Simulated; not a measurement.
# Calculations on CH4BFS

## 1. Relaxation

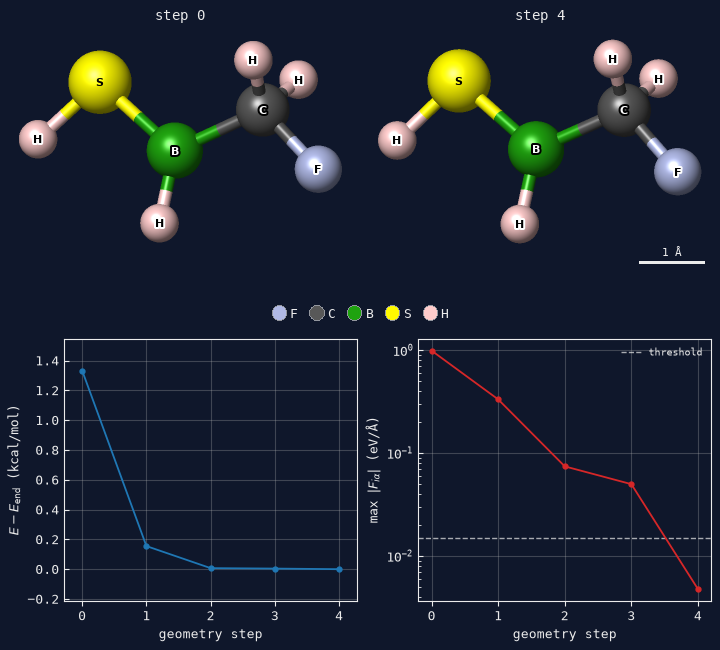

First and last geometry of a relaxation of CH$_{4}$BFS, with the history of the run. Style: ball-and-stick. Shown at a tilt.

The run was meant to prepare an end point of a later path (torsion) calculation, from a guessed geometry; whether the relaxed structure still is that end point isn't judged here.

All numbers below come from RKS B3LYP/def2-SVP.

Input
```yaml
crystal:
  periodic: [false, false, false]
  atoms:
    - { symbol: F, position_ang: [-0.18761, 0.71467, -2.03227] }
    - { symbol: C, position_ang: [-0.09075, 0.84121, -0.65655] }
    - { symbol: B, position_ang: [0.04317, -0.54745, 0.0913] }
    - { symbol: S, position_ang: [0.11436, -0.52404, 1.85252] }
    - { symbol: H, position_ang: [-0.97973, 1.40593, -0.34614] }
    - { symbol: H, position_ang: [0.77506, 1.49397, -0.47856] }
    - { symbol: H, position_ang: [0.09725, -1.55338, -0.4962] }
    - { symbol: H, position_ang: [0.22824, -1.83091, 2.0659] }
basis:
  gaussian: { orbitals: def2-SVP }
hamiltonian:
  xc: b3lyp
relax:
  f_tol: 0.015
  max_steps: 40
```

Run as
```bash
dft run input.yaml --threads 1 --pin off --max-ram 2048MiB --backend cpu --events-out ev --progress --plain --runs-dir out
```

**What do the curves and the structures tell?**

It converged. The largest move after the best rigid fit is that of F1, 0.041 Å. By element the largest moves are F 0.041 Å, S 0.029 Å, B 0.028 Å, C 0.024 Å, H 0.023 Å. Among the contacts that change: B3–H7 1.166 → 1.202 Å, B3–S4 1.763 → 1.793 Å, S4–H8 1.329 → 1.352 Å, C2–H5 1.098 → 1.108 Å. Bond angles that change, for instance: F1–C2–H5 105.7° → 108.6°. Over 4 geometry steps the energy falls by 1.33 kcal/mol. Largest force component: 0.99 eV/Å at the start, 0.0048 eV/Å at the end.

## 2. Relaxation

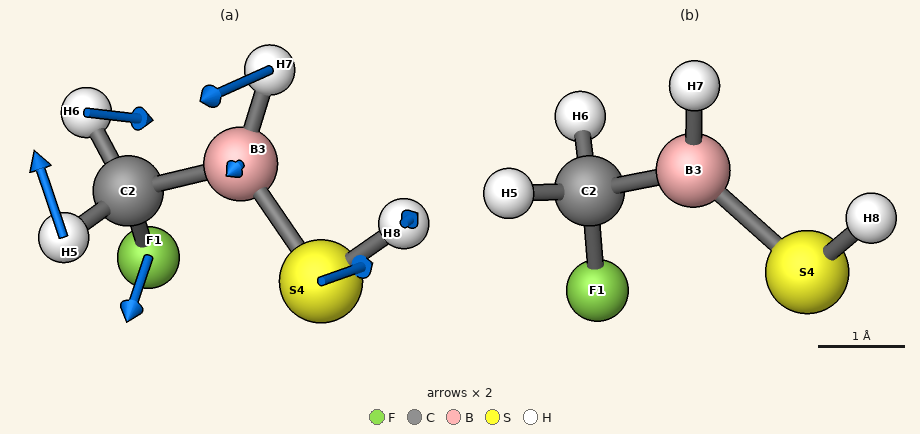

The structure of CH4BFS before (left) and after (right) a relaxation, at one scale. The blue arrows give the displacements, magnified 2 times.

A ball-and-stick model, seen at a tilt.

The run was meant to prepare an end point of a later path (torsion) calculation, from a guessed geometry; whether the relaxed structure still is that end point isn't judged here.

Method: RKS B3LYP/def2-SVP. Set-up: no spin polarisation; force threshold 0.015 eV/Å; at most 40 steps.

What changed between the two?

Answer. The largest move after the best rigid fit is that of H7, 0.73 Å. Largest moves by element: H 0.73 Å, S 0.54 Å, F 0.52 Å, B 0.15 Å, C 0.05 Å. Some distances before and after: B3–H7 1.166 → 1.204 Å, S4–H8 1.329 → 1.353 Å, B3–S4 1.763 → 1.784 Å, C2–B3 1.583 → 1.568 Å. Bond angles that change, for instance: B3–C2–H5 112.7° → 109.2°, F1–C2–H5 105.7° → 108.9°, B3–C2–H6 112.2° → 109.5°. Among other motions, groups turn about C2–B3 by about 55°. After 7 accepted moves (8 points after the start) the energy has fallen by 6.12 kcal/mol. The largest force component goes from 0.68 to 0.0076 eV/Å. The line search rejected the trial step at point 7 of the run, counted from 0.

## 3. Path

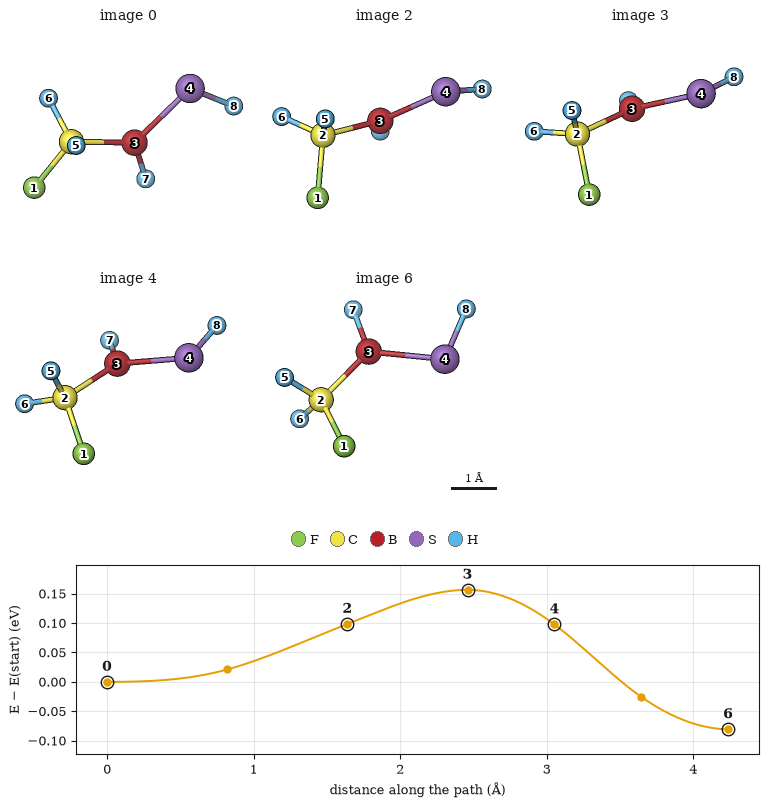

A nudged-elastic-band calculation for CH4BFS. Images are numbered from 0 (start) to 6 (end). Style: ball-and-stick. Shown from a free direction.

These are results of RKS B3LYP/def2-SVP, not measurements. Run with 5 movable images; climbing image; force threshold 0.03 eV/Å; iteration limit 60; starting path through a guess of the saddle point.

> Describe the mechanism and the energy profile.

The motion is a rotation about the C2–B3 bond by about 175°. No bond forms or breaks between the ends. Bond angles that change up to the highest image, for instance: F1–C2–B3 112.2° → 107.6°, B3–C2–H6 110.4° → 112.4°. The energy climbs by 0.156 eV to image 3 and then falls by 0.237 eV, so the end point sits at −0.081 eV. The band is converged. At the top, the vibrational analysis gives one imaginary mode (137i cm⁻¹), as a transition state must have.

Wall times: B3LYP/def2-SVP relaxation (2 runs, 8 atoms), 8 to 14 s each; B3LYP/def2-SVP vibrational analysis, 44 s; B3LYP/def2-SVP path search (8 atoms), 73 s. They ran on one thread of AMD EPYC 9R45 (Zen 5). This isn't a like-for-like benchmark. The hosts were shared, and the program was a development build.
